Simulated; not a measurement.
# Run report: KReSe2, single-point calculation (part 1 of 3)

The run: single-point calculation of KReSe2 (R-3m, 4 atoms in the cell). Method and program: DFT PBE+U, spin-orbit coupling, plane waves, PAW, Ueff = 8 eV on Re atom 2 d.

The structure was built on a prototype by a generator; it need not be a known phase. It belongs to a series of runs on one base structure; here: from atoms, symmetry kept, no search. Figures and captions count atoms from 1; the log counts them from 0 in places.

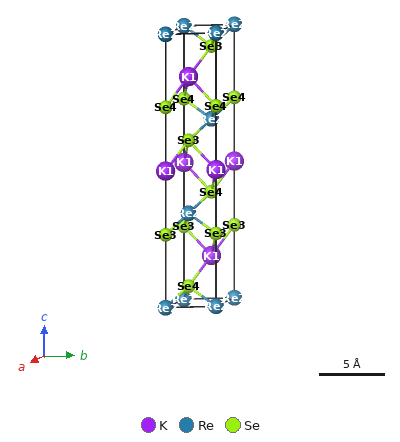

Fig. 1: The structure as given in the input (ball-and-stick view of the cell 3 times as large as that of the calculation, set on its symmetry axes, seen slightly off an axis; atoms are numbered from 1 in the order of the input). An atom can appear more than once, as a periodic image. Near neighbours in the periodic cell (some may lie outside the picture): K has 6 Se at 3.14 Å; Re has 6 Se at 2.70 Å; Se has 3 K at 3.14 Å and 3 Re at 2.70 Å.

### Key numbers

```json
{"quantity": "outcome", "value": "converged"}
{"quantity": "space group (tolerance 0.01 Å)", "value": "R-3m (166)"}
{"quantity": "electrons treated", "value": "56"}
{"quantity": "free energy", "value": "−23367.0474 eV"}
{"quantity": "Fermi energy", "value": "9.960 eV"}
{"quantity": "gap on the k-point mesh", "value": "2.09 eV"}
{"quantity": "net moment of the cell", "value": "1.93 μB"}
{"quantity": "integrated absolute moment", "value": "2.69 μB"}
{"quantity": "pressure", "value": "1.75 GPa"}
{"quantity": "largest force (length of the vector)", "value": "0.733 eV/Å"}
{"quantity": "hardware", "value": "4 threads of Arm Neoverse V1, 24 GiB of memory available, shared host"}
{"quantity": "wall time", "value": "3.7 min (CPU time 15 min)"}
{"quantity": "peak memory", "value": "1.8 GiB"}
```

### Notes

The program warns: the SCF threshold is looser than advised for the printed stress.

### Input file
```yaml
crystal:
  lattice:
    - [1.97744049, 1.1416758, 7.17886356]
    - [-1.97744049, 1.1416758, 7.17886356]
    - [0.0, -2.2833516, 7.17886356]
  atoms:
    - { symbol: K, position: [0.5, 0.5, 0.5] }
    - { symbol: Re, position: [0.0, 0.0, 0.0], spin: 4.0, spin_axis: [0.0, 0.0, 1.0] }
    - { symbol: Se, position: [0.2667, 0.2667, 0.2667] }
    - { symbol: Se, position: [0.7333, 0.7333, 0.7333] }
basis:
  ecutwfc: 420
  ecutrho_ratio: 4
kpoints:
  mp_grid: { grid: [6, 6, 6] }
hamiltonian:
  xc: pbe
  hubbard: { sites: [{ site: 1, l: d, u_eff: 8.0 }] }
scf:
  occupations: { method: gaussian, width: 0.05 }
  lower_state_search: "off"
  max_iter: 150
output:
  forces: true
  stress: true
  eigenvalues: true
  populations: true
  hubbard: { sites: [{ site: 1, l: d }] }
magnetization:
  noncollinear: true
  spin_orbit: true
```

Run as:
```bash
dft run input.yaml --threads 4 --pin off --max-ram 6144MiB --backend cpu --events-out ev --progress --plain --runs-dir out
```

### Output
```
Warning: output.stress: scf.convergence.dr2_threshold = 1e-7 eV (the SCF's general default) is looser than the 4e-10 eV advised for a printed stress (1e-10 eV for each atom of the cell: 4). What an SCF threshold leaves in a stress goes as its square root, and in the free energy as the threshold itself, and one threshold admits the most on a small cell: of the crystals measured, under no hybrid functional and no lock of the moments, on runs that ended without the residual-converged pass, on stresses that held no estimate of that error, the worst erred by over 100 MPa in a component at 1e-7 eV an atom and by under 5 at 1e-10. Set scf.convergence.dr2_threshold to 4e-10 eV or tighter. The threshold is an SCF's pass mark: one that does not reach it within its budget of iterations ends unconverged, or closes short of it on a stop that the run arms, and scf.convergence.dr2_threshold's page says what that costs each kind of run
basis.fft_grid_basis auto: the FFT boxes are laid along the combinations [[1, 0, -1], [0, 1, -1], [0, 0, 1]] of the cell's own vectors, 3.955, 3.955 and 7.533 Å long. The dense box has 27×27×54 points. Along the cell's own vectors, as sized, it would have 54×54×54, 4.00 times as many. Of the 6 symmetry operations that the crystal satisfies within crystal.symmetry.tolerance (time reversal apart; of a slab, those that keep its plane) the dense box along the cell's own vectors carries 6, and the one as laid loses 4 of those. basis.fft_grid_basis: typed keeps the cell's own vectors: state it where this run's energies or levels are differenced outside the engine with another run's, or held beside a run that keeps those vectors.
K: projections on atomic orbitals take those of the free atom [Ne] 3s2 3p6 4s1, of charge +0.00 (hamiltonian.pseudopotentials.projection_atoms); the dataset's partial waves leave at most 5.3e-11 of an orbital's norm unspanned inside its sphere
Re: projections on atomic orbitals take those of the free atom [Kr 4d10 4f14] 5s2 5p6 5d5 6s2, of charge +0.00 (hamiltonian.pseudopotentials.projection_atoms); the dataset's partial waves leave at most 2.6e-6 of an orbital's norm unspanned inside its sphere
Se: projections on atomic orbitals take those of the free atom [Ar] 3d10 4s2 4p4, of charge +0.00 (hamiltonian.pseudopotentials.projection_atoms); the dataset's partial waves leave at most 1.8e-9 of an orbital's norm unspanned inside its sphere
Engine: dft, aarch64-unknown-linux-gnu
Pseudopotentials: kind: paw_fr
Pseudopotential: K, paw_fr, valence charge 9, recommended cutoff 420 eV (normal), K.paw#standard-fr
Pseudopotential: Re, paw_fr, valence charge 15, recommended cutoff 420 eV (normal), Re.paw#standard-fr
Pseudopotential: Se, paw_fr, valence charge 16, recommended cutoff 420 eV (normal), Se.paw#standard-fr
Functional definition: PBE
  parameter kappa = 0.804
  parameter beta = 0.06672455060314922
  exchange = pbe_x(kappa = kappa, mu = beta*pi^2/3)
  correlation = pbe_c(beta = beta)
Crystal: 4 atoms, lattice volume = 97.242 Å³
Basis set: ecut = 420 eV, 1937 PW (Γ), FFT grids on a1−a3, a2−a3, a3, exchange–correlation on 54×54×108 points (8 copies of the dense FFT grid, shifted against one another)
Bands: 68, of which v1, the nominal top of the filled ones, is band 56 counted from 1 (55 counted from 0)
Symmetry: 6 space group operations + 6 with time reversal
Magnetic group: BNS 166.101 (UNI 1331), of the structure as read, at distance tolerance 4.6e-5 Å
k-points: 32 of 216 (time reversal used)
Projection manifold: j_resolved (fully-relativistic pseudo-atomic orbitals)
Non-local potential: K, projectors of the file, l = 0: 3, l = 1: 4, l = 2: 4
Non-local potential: Re, projectors of the file, l = 0: 3, l = 1: 4, l = 2: 4, l = 3: 2
Non-local potential: Se, projectors of the file, l = 0: 2, l = 1: 4, l = 2: 6, l = 3: 2
PAW form: soft (Blöchl's): semilocal exchange-correlation on the pseudo side does not see the compensation charge
PAW one-centre angular grid: K, 110 points (default); XC on 64 Gauss nodes
PAW one-centre angular grid: Re, 590 points (default); XC on 64 Gauss nodes
PAW one-centre angular grid: Se, 590 points (default); XC on 96 Gauss nodes
Initial density: superposition of atomic densities (chi_scale 0.1, normalization cell, long waves kept (reshape's long-wave potential 0.14 eV rms))
Starting moments: Σ|m| = 4 μB on 1 of 4 sites
Initial wavefunctions: pseudopotential atomic-orbital guess
Functional: x = pbe(κ = 0.804, μ = 0.2195149727645171), c = pbe(β = 0.06672455060314922)
```
